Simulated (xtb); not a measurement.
**C7H5CoNO3P (Co(NO)(CO)2(phosphinine)): GFN2-xTB**

Aim: a geometry optimisation of C7H5CoNO3P (Co(NO)(CO)2(phosphinine)). 

The results are computed with xtb 6.7.1 later snapshot.

**1. The structure to begin with**

The species is C7H5CoNO3P (18 atoms), meant as a singlet with charge 0. As SMILES, `[O+]#[C-]->[Co-](<-[C-]#[O+])(<-[N]#[O+])<-[p]1ccccc1`. All atoms were displaced at random from a relaxed shape. The run starts from this shape.

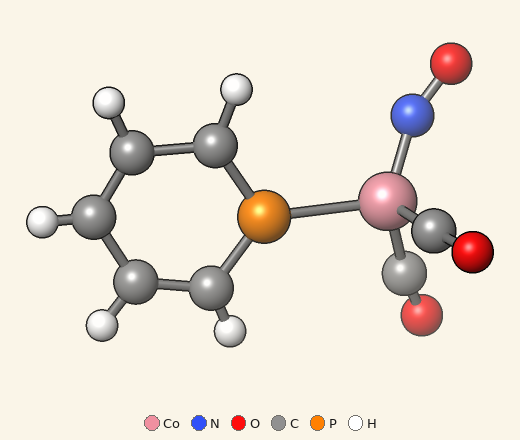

Viewed from a chosen angle; cobalt pink, nitrogen blue, oxygen red, carbon grey, phosphorus orange, hydrogen white.

**2. A structure relaxation at GFN2-xTB**

The input, detailed.inp:

```
$opt
   hessian=lindh-d2
$end
```

The input, input.xyz:

```xyz
18
C7H5CoNO3P
Co     0.19530000     1.87367000     1.33388000
N      0.00784000     1.54428000     2.97058000
O      0.19607000     1.66453000     4.13490000
C      1.83926000     2.52028000     1.02298000
O      2.95601000     3.09216000     0.86494000
C     -0.83218000     3.04561000     0.52676000
O     -1.52925000     3.87677000     0.14927000
P     -0.01795000     0.03123000    -0.06392000
C     -0.53455000    -0.06983000    -1.62060000
C     -0.75428000    -1.31585000    -2.21037000
C     -0.47834000    -2.66574000    -1.63382000
C     -0.00180000    -2.73165000    -0.32147000
C      0.33910000    -1.50707000     0.53465000
H     -0.89288000     0.71677000    -2.06255000
H     -1.13302000    -1.38736000    -3.16263000
H     -0.59666000    -3.43680000    -2.18586000
H      0.35470000    -3.65266000     0.18611000
H      0.74533000    -1.76176000     1.56107000
```

Run with:

```sh
$ xtb input.xyz --opt normal --input detailed.inp > out.txt
```

Standard output:

```text
* xtb version 6.7.1
   ID    Z sym.   atoms
    1   27 Co     1
    2    7 N      2
    3    8 O      3, 5, 7
    4    6 C      4, 6, 9-13
    5   15 P      8
    6    1 H      14-18

           -------------------------------------------------
          |                Calculation Setup                |
           -------------------------------------------------

          program call               : xtb input.xyz --opt normal --input detailed.inp
          coordinate file            : input.xyz
          omp threads                :                     1

           -------------------------------------------------
          |                 G F N 2 - x T B                 |
           -------------------------------------------------

      * Hamiltonian:
        H0-scaling (s, p, d)           1.850000    2.230000    2.230000
        zeta-weighting                 0.500000
      * Dispersion:
        s8                             2.700000
        a1                             0.520000
        a2                             5.000000
        s9                             5.000000
      * Repulsion:
        kExp                           1.500000    1.000000
        rExp                           1.000000
      * Coulomb:
        alpha                          2.000000
        third order                    shell-resolved
        anisotropic                    true
        a3                             3.000000
        a5                             4.000000
        cn-shift                       1.200000
        cn-exp                         4.000000
        max-rad                        5.000000

          ...................................................
          :                      SETUP                      :
          :.................................................:
          :  # basis functions                  69          :
          :  # atomic orbitals                  67          :
          :  # shells                           33          :
          :  # electrons                        70          :
          :  max. iterations                   250          :
          :  Hamiltonian                  GFN2-xTB          :
          :  restarted?                      false          :
          :  GBSA solvation                  false          :
          :  PC potential                    false          :
          :  electronic temp.          300.0000000     K    :
          :  accuracy                    1.0000000          :
          :  -> integral cutoff          0.2500000E+02      :
          :  -> integral neglect         0.1000000E-07      :
          :  -> SCF convergence          0.1000000E-05 Eh   :
          :  -> wf. convergence          0.1000000E-03 e    :
          :  Broyden damping             0.4000000          :
          :  net charge                          0          :
          :  unpaired electrons                  0          :
          ...................................................

 iter      E             dE          RMSdq      gap      omega  full diag
   1    -38.6612223 -0.386612E+02  0.989E+00    2.24       0.0  T
   2    -38.2009253  0.460297E+00  0.858E+00    1.13       1.0  T
   3    -38.8077077 -0.606782E+00  0.538E+00    2.33       1.0  T
[... 12 lines of this table left out ...]
  16    -39.0739440 -0.409970E-08  0.247E-04    1.69      95.5  T

   *** convergence criteria satisfied after 16 iterations ***

         #    Occupation            Energy/Eh            Energy/eV
      -------------------------------------------------------------
         1        2.0000           -0.7745630             -21.0769
       ...           ...                  ...                  ...
        29        2.0000           -0.4403999             -11.9839
        30        2.0000           -0.4233303             -11.5194
        31        2.0000           -0.4027422             -10.9592
[... 8 lines of this table left out ...]
        40                         -0.2827209              -7.6932
       ...                                ...                  ...
        67                          1.6011866              43.5705
      -------------------------------------------------------------
                  HL-Gap            0.0622029 Eh            1.6926 eV
             Fermi-level           -0.3454143 Eh           -9.3992 eV

 SCC (total)                   0 d,  0 h,  0 min,  0.017 sec
 SCC setup                      ...        0 min,  0.000 sec (  0.469%)
 Dispersion                     ...        0 min,  0.000 sec (  0.483%)
 classical contributions        ...        0 min,  0.000 sec (  0.066%)
 integral evaluation            ...        0 min,  0.002 sec ( 11.070%)
 iterations                     ...        0 min,  0.011 sec ( 63.998%)
 molecular gradient             ...        0 min,  0.004 sec ( 23.268%)
 printout                       ...        0 min,  0.000 sec (  0.556%)

[... 3 lines left out ...]
         :: total energy             -38.618658136919 Eh    ::
[... 32 lines left out ...]
          :   energy convergence         0.5000000E-05 Eh   :
          :   grad. convergence          0.1000000E-02 Eh/α :
[... 26 lines left out ...]
 * total energy  :   -38.6186581 Eh     change       -0.4733423E-09 Eh
[... 16 lines left out ...]
 * total energy  :   -38.6918660 Eh     change       -0.7320789E-01 Eh
[... 16 lines left out ...]
 * total energy  :   -38.7031004 Eh     change       -0.1123436E-01 Eh
[... 16 lines left out ...]
 * total energy  :   -38.7043879 Eh     change       -0.1287536E-02 Eh
[... 16 lines left out ...]
 * total energy  :   -38.7046106 Eh     change       -0.2226904E-03 Eh
[... 16 lines left out ...]
 * total energy  :   -38.7049241 Eh     change       -0.3134461E-03 Eh
[... 16 lines left out ...]
 * total energy  :   -38.7049389 Eh     change       -0.1480786E-04 Eh
[... 16 lines left out ...]
 * total energy  :   -38.7049849 Eh     change       -0.4606105E-04 Eh
[... 16 lines left out ...]
 * total energy  :   -38.7049796 Eh     change        0.5291068E-05 Eh
[... 16 lines left out ...]
 * total energy  :   -38.7050098 Eh     change       -0.3019732E-04 Eh
[... 18 lines left out ...]
 * total energy  :   -38.7050167 Eh     change       -0.6864039E-05 Eh
[... 18 lines left out ...]
 * total energy  :   -38.7050284 Eh     change       -0.1169302E-04 Eh
[... 18 lines left out ...]
 * total energy  :   -38.7050391 Eh     change       -0.1069121E-04 Eh
[... 18 lines left out ...]
 * total energy  :   -38.7050438 Eh     change       -0.4673517E-05 Eh
[... 18 lines left out ...]
 * total energy  :   -38.7050469 Eh     change       -0.3187301E-05 Eh
[... 4 lines left out ...]
   *** GEOMETRY OPTIMIZATION CONVERGED AFTER 15 ITERATIONS ***
[... 2 lines left out ...]
 total energy gain   :        -0.0863888 Eh      -54.2098 kcal/mol
[... 15 lines left out ...]
 final structure:
[... 43 lines left out ...]
          |                Final Singlepoint                |
[... 18 lines left out ...]
          :  -> SCF convergence          0.1000000E-05 Eh   :
          :  -> wf. convergence          0.1000000E-03 e    :
[... 10 lines left out ...]
   *** convergence criteria satisfied after 3 iterations ***
[... 28 lines left out ...]
         :: total energy             -38.705046947434 Eh    ::
[... 13 lines left out ...]
           -------------------------------------------------
          |                Property Printout                |
           -------------------------------------------------

    * Orbital Energies and Occupations

         #    Occupation            Energy/Eh            Energy/eV
      -------------------------------------------------------------
         1        2.0000           -0.7738649             -21.0579
       ...           ...                  ...                  ...
        23        2.0000           -0.5060205             -13.7695
        24        2.0000           -0.4944755             -13.4554
        25        2.0000           -0.4900734             -13.3356
[... 20 lines of this table left out ...]
        46                         -0.0979236              -2.6646
       ...                                ...                  ...
        67                          1.5299965              41.6333
      -------------------------------------------------------------
                  HL-Gap            0.0697566 Eh            1.8982 eV
             Fermi-level           -0.3376776 Eh           -9.1887 eV

     #   Z          covCN         q      C6AA      α(0)
     1  27          3.489    -0.461   150.254    25.114
     2   7          1.742     0.215    18.249     6.322
     3   8          0.925    -0.194    17.939     5.680
[... 14 lines of this table left out ...]
    18   1          0.927     0.063     2.166     2.302

 Mol. C6AA /au·bohr⁶  :       7318.239388
 Mol. C8AA /au·bohr⁸  :     255647.630235
 Mol. α(0) /au        :        142.806797

Wiberg/Mayer (AO) data.
largest (>0.10) Wiberg bond orders for each atom

 ---------------------------------------------------------------------------
     #   Z sym  total        # sym  WBO       # sym  WBO       # sym  WBO
 ---------------------------------------------------------------------------
     1  27      5.912 --     2      1.735     4      1.182     6      1.180
                             8      0.755     3      0.571     5      0.213
                             7      0.210
     2   7      3.584 --     1      1.735     3      1.706
     3   8      2.401 --     2      1.706     1      0.571
     4   6      3.588 --     5      2.246     1      1.182
     5   8      2.533 --     4      2.246     1      0.213
     6   6      3.581 --     7      2.245     1      1.180
     7   8      2.533 --     6      2.245     1      0.210
     8  15      3.898 --    13      1.389     9      1.385     1      0.755
                            11      0.142
     9   6      3.982 --    10      1.473     8      1.385    14      0.953
    10   6      3.990 --     9      1.473    11      1.417    15      0.965
    11   6      3.972 --    12      1.418    10      1.417    16      0.970
                             8      0.142
    12   6      3.989 --    13      1.471    11      1.418    17      0.965
    13   6      3.985 --    12      1.471     8      1.389    18      0.952
    14   1      0.997 --     9      0.953
    15   1      0.996 --    10      0.965
    16   1      0.998 --    11      0.970
    17   1      0.996 --    12      0.965
    18   1      0.996 --    13      0.952
 ---------------------------------------------------------------------------

Topologies differ in total number of bonds
Writing topology from bond orders to xtbtopo.mol

molecular dipole:
                 x           y           z       tot (Debye)
 q only:       -0.217      -1.595      -1.321
   full:       -0.245      -1.601      -1.259       5.214
molecular quadrupole (traceless):
                xx          xy          yy          xz          yz          zz
 q only:        2.285      -1.109       0.295       0.301      -5.134      -2.580
  q+dip:       -0.593      -1.632       2.276       2.503      -5.158      -1.683
   full:        1.021      -1.319       0.984       0.848      -4.583      -2.005

           -------------------------------------------------
          |                Geometry Summary                 |
           -------------------------------------------------

      molecular mass/u    :      241.0267293
   center of mass at/Å    :        0.1398837       0.9576903       0.6492434
  moments of inertia/u·Å² :        0.5386040E+03   0.1381087E+04   0.1528539E+04
rotational constants/cm⁻¹ :        0.3129875E-01   0.1220607E-01   0.1102859E-01

 * 17 selected distances

     #   Z          #   Z                                           value/Å
     1  27          2   7                                         1.6107688
     2   7          3   8                                         1.1700390
     1  27          4   6                                         1.7954361
     4   6          5   8                                         1.1440121
     1  27          6   6                                         1.7986869 (max)
     6   6          7   8                                         1.1447068
     8  15          9   6                                         1.7266100
     9   6         10   6                                         1.3806635
    10   6         11   6                                         1.3868888
    11   6         12   6                                         1.3866156
     8  15         13   6                                         1.7259296
    12   6         13   6                                         1.3809441
     9   6         14   1                                         1.0835614
    10   6         15   1                                         1.0823977
    11   6         16   1                                         1.0802617 (min)
    12   6         17   1                                         1.0822929
    13   6         18   1                                         1.0836304

 * 7 distinct bonds (by element types)

   Z      Z             #   av. dist./Å        max./Å        min./Å
   1 H    6 C           5     1.0824288     1.0836304     1.0802617
   6 C    6 C           4     1.3837780     1.3868888     1.3806635
   6 C    8 O           2     1.1443594     1.1447068     1.1440121
   7 N    8 O           1     1.1700390     1.1700390     1.1700390
   6 C   15 P           2     1.7262698     1.7266100     1.7259296
   6 C   27 Co          2     1.7970615     1.7986869     1.7954361
   7 N   27 Co          1     1.6107688     1.6107688     1.6107688

optimized geometry written to: xtbopt.xyz

           -------------------------------------------------
          | TOTAL ENERGY              -38.705046947434 Eh   |
          | GRADIENT NORM               0.000623751976 Eh/α |
          | HOMO-LUMO GAP               1.898173496337 eV   |
           -------------------------------------------------

------------------------------------------------------------------------
------------------------------------------------------------------------
 total:
 * wall-time:     0 d,  0 h,  0 min,  0.217 sec
 *  cpu-time:     0 d,  0 h,  0 min,  0.217 sec
 * ratio c/w:     1.000 speedup
 SCF:
 * wall-time:     0 d,  0 h,  0 min,  0.017 sec
 *  cpu-time:     0 d,  0 h,  0 min,  0.017 sec
 * ratio c/w:     1.000 speedup
 ANC optimizer:
 * wall-time:     0 d,  0 h,  0 min,  0.192 sec
 *  cpu-time:     0 d,  0 h,  0 min,  0.192 sec
 * ratio c/w:     1.000 speedup
```

Standard error:

```text
normal termination of xtb
```

It also wrote xtbopt.xyz:

```text
18
 energy: -38.705046947434 gnorm: 0.000623751976 xtb: 6.7.1
Co           0.23721375102424        1.88609686197261        1.37089390957603
N            0.06045320851929        1.58151236648609        2.94269531975918
O            0.13765672386596        1.68242430636725        4.10581505264763
C            1.86730657761229        2.56123233407846        1.03835877185680
O            2.85688165495398        3.11845094633304        0.90047478702629
C           -0.83003370083925        3.08024349333645        0.55219339952290
O           -1.44576048786138        3.94168804762378        0.11728292229661
P            0.00840692194346        0.02724424900496        0.03995662841998
C           -0.61622633658415       -0.15933715851016       -1.55885609608733
C           -0.76519949874876       -1.38077559671249       -2.18505607710258
C           -0.43485906321492       -2.59308186575149       -1.59798813298518
C            0.08131616483395       -2.69242830819171       -0.31486858588808
C            0.32117803202067       -1.60577240254056        0.50284258590379
H           -0.90090062605330        0.73917506547055       -2.09340401145522
H           -1.16442204216798       -1.39401646886442       -3.19105340759632
H           -0.58773235579458       -3.49967224555208       -2.16516426432248
H            0.31003322859651       -3.67889915987836        0.06712818422387
H            0.72738784789397       -1.77750446467247        1.49266901420410
```

Run time: 0.23 s. Hardware: 1 thread of Arm Neoverse V2, shared host.

The path in brief:

```tsv
step	energy from the first frame kept (eV)
0	0.0000
1	-1.9921
2	-2.2978
3	-2.3328
4	-2.3389
5	-2.3474
6	-2.3478
7	-2.3491
8	-2.3489
9	-2.3497
10	-2.3499
11	-2.3503
12	-2.3505
13	-2.3507
14	-2.3508
```

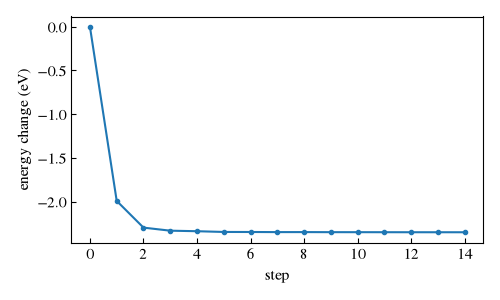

Energy along the run.

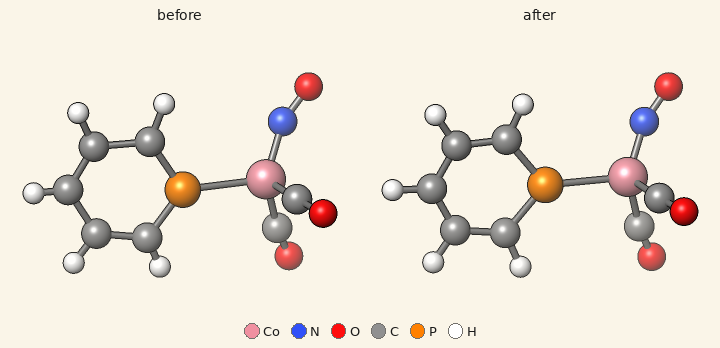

Before and after, at one scale.

After the run. Some bond lengths: Co1–N2 1.611 Å, N2–O3 1.170 Å, Co1–C4 1.795 Å, C4–O5 1.144 Å, Co1–C6 1.799 Å, C6–O7 1.145 Å, Co1–P8 2.298 Å, P8–C9 1.727 Å, C9–C10 1.381 Å, C10–C11 1.387 Å, C11–C12 1.387 Å, P8–C13 1.726 Å, C12–C13 1.381 Å, C9–H14 1.084 Å, C10–H15 1.082 Å, C11–H16 1.080 Å. Some angles: Co1–N2–O3 161.2°, N2–Co1–C4 110.6°, N2–Co1–C6 120.3°, N2–Co1–P8 113.7°, C4–Co1–C6 101.8°, C4–Co1–P8 106.7°, C6–Co1–P8 102.4°, Co1–C4–O5 172.2°, Co1–C6–O7 172.6°, Co1–P8–C9 131.3°.

**3. Results**

At GFN2-xTB:

| quantity | value |
| --- | --- |
| total energy at the end | -38.70505 Eh |
| dipole moment | 5.21 D |
| HOMO energy | -10.14 eV |
| LUMO energy | -8.24 eV |
| HOMO–LUMO gap | 1.90 eV |
| dispersion energy | -48.56 kJ/mol |
| mean polarisability (D4 model) | 142.8 bohr³ |

**Reading.** At the final geometry: Some bond lengths: Co1–N2 1.611 Å, N2–O3 1.170 Å, Co1–C4 1.795 Å, C4–O5 1.144 Å, Co1–C6 1.799 Å, C6–O7 1.145 Å, Co1–P8 2.298 Å, P8–C9 1.727 Å, C9–C10 1.381 Å, C10–C11 1.387 Å, C11–C12 1.387 Å, P8–C13 1.726 Å, C12–C13 1.381 Å, C9–H14 1.084 Å, C10–H15 1.082 Å, C11–H16 1.080 Å. Some angles: Co1–N2–O3 161.2°, N2–Co1–C4 110.6°, N2–Co1–C6 120.3°, N2–Co1–P8 113.7°, C4–Co1–C6 101.8°, C4–Co1–P8 106.7°, C6–Co1–P8 102.4°, Co1–C4–O5 172.2°, Co1–C6–O7 172.6°, Co1–P8–C9 131.3°. The optimisation took 15 steps and changed the energy by -2.351 eV.
